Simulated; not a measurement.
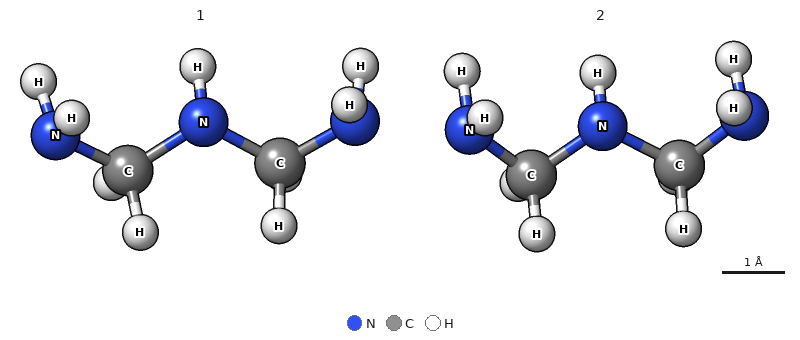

Two geometries of C₂H₉N₃ (coarse preliminary run), drawn at one scale. One is the start of a relaxation, the other its converged end. The picture is a ball-and-stick view, seen at a tilt.

Theory: RKS PBE-D4/def2-SVP. (force threshold 0.03 eV/Å; at most 200 steps)

Q: Which one is relaxed?

A: Structure 1 is the relaxed one. The start comes from a force field. Over 4 geometry steps the energy falls by 86.6 kJ/mol. The largest force component goes from 3.3 to 0.023 eV/Å. An H atom moves most after the best rigid fit: 0.46 Å. By element the largest moves are H 0.46 Å, N 0.25 Å, C 0.11 Å. Some distances before and after: C–N 1.370 → 1.449 Å, C–H 1.056 → 1.122 Å, C–N 1.400 → 1.449 Å, C–N 1.417 → 1.464 Å. Bond angles that change, for instance: N–C–N 102.4° → 114.5°, N–C–H 107.7° → 113.6°, N–C–H 113.3° → 107.4°. The run took about 27 core-seconds on a shared host.
